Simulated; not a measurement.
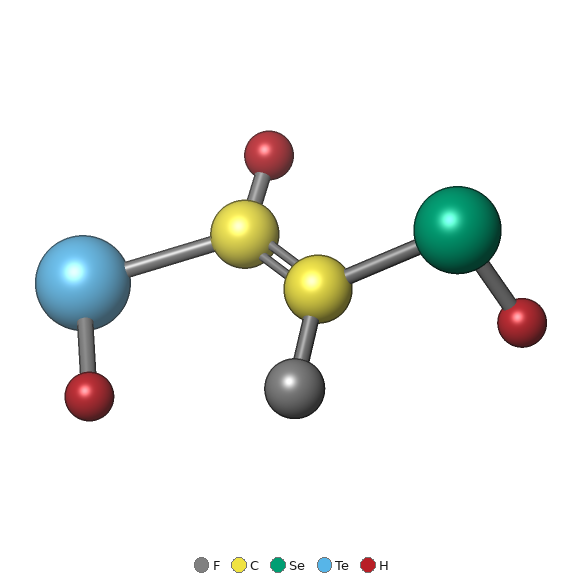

Starting geometry of the run.

The calculation was set up as follows.

```yaml
crystal:
  periodic: [false, false, false]
  atoms:
    - {symbol: F, position_ang: [-1.313539, 0.036632, 0.624250]}
    - {symbol: C, position_ang: [-0.109536, 0.428139, 0.191285]}
    - {symbol: Se, position_ang: [0.388551, 2.180484, 0.718940]}
    - {symbol: C, position_ang: [0.614563, -0.325893, -0.621661]}
    - {symbol: Te, position_ang: [0.060967, -2.160012, -1.440617]}
    - {symbol: H, position_ang: [0.309443, 1.897817, 2.161903]}
    - {symbol: H, position_ang: [1.595949, 0.022520, -0.912271]}
    - {symbol: H, position_ang: [-1.454097, -2.136789, -0.777630]}
basis:
  gaussian: {orbitals: def2-SVP}
hamiltonian: {xc: {name: revPBE}, dispersion: d3bjatm}
md: {timestep: 0.5 fs, n_steps: 50, ensemble: nvt_nose_hoover, temperature: 1500, initial_velocities: maxwell_boltzmann, seed: 94}
```

Command:

```sh
dft run in.yaml --threads 4 --pin off --events-out ev --progress --plain --max-ram 10444MiB
```

Result (its end):

```
mean field -77463.49615970 eV, -2846.7309772256 hartree, gradient 1.1e-5 eV, S^2 0.000000; 1 other end points of the search recorded, 0 dependent functions left out
the calculation of the forces begins
reference -77463.49619833 eV, -2846.7309786450 hartree; 41, 41 occupied and 74, 74 virtual orbitals, 1304 factors
md step    50: t =    25.00 fs  T =  1071.2 K  F+E_penalty+E_count = -77464.04901010 eV  E_kin = 0.830783 eV  conserved = -77463.23401538 eV  (32 SCF iters, 3 dispersion substeps)
Total energy: -77464.04904873 eV, -2846.7512955225 hartree
Atom 0 at    -1.399423     0.006590     0.639623 Å, force     0.274179     0.012184     0.495886 eV/Å
Atom 1 at    -0.084957     0.321213     0.431073 Å, force    -1.372215     0.843964    -0.006614 eV/Å
Atom 2 at     0.386413     2.147565     0.658731 Å, force     0.516148     0.617649     1.315806 eV/Å
Atom 3 at     0.645569    -0.374871    -0.433551 Å, force     1.503001    -0.835161    -0.793641 eV/Å
Atom 4 at     0.063933    -2.122792    -1.451074 Å, force    -1.332080    -0.056335     1.017209 eV/Å
Atom 5 at     0.902805     2.135181     2.125669 Å, force    -0.489537    -0.110571    -0.890919 eV/Å
Atom 6 at     1.673131    -0.022458    -0.617389 Å, force    -0.094046    -0.095948    -0.094549 eV/Å
Atom 7 at    -1.376218    -2.037801    -0.383875 Å, force     0.994550    -0.375781    -1.043178 eV/Å
Dipole moment:     0.221559    -0.081801    -0.038708 e Å
```

The run converged.

The calculation behind this (8 atoms in its input) needed 43 s of wall time on 4 threads of Intel Xeon Platinum 8488C. The host was shared with other jobs. The program was a development build.
